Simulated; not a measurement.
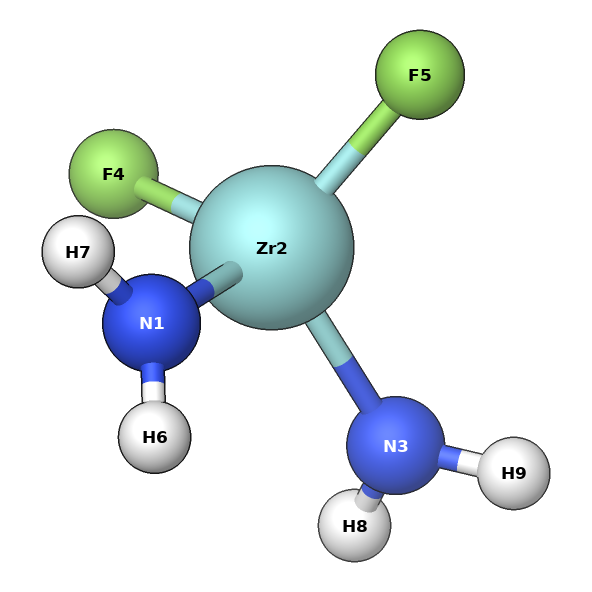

Charge 0, singlet. Computed geometry: PBE0-D4/def2-TZVP optimisation.

Which atoms are bonded, and how long are the bonds?

| bond | length (Å) |
| --- | --- |
| N1–Zr2 | 2.029 |
| N1–H6 | 1.010 |
| N1–H7 | 1.011 |
| Zr2–N3 | 2.024 |
| Zr2–F4 | 1.917 |
| Zr2–F5 | 1.917 |
| N3–H8 | 1.012 |
| N3–H9 | 1.012 |

Timing: the PBE0-D4/def2-TZVP relaxation behind this (9 atoms in its input) took 29 s (wall time) on 4 threads of Arm Neoverse V2. The host was shared, and the program was a development build.
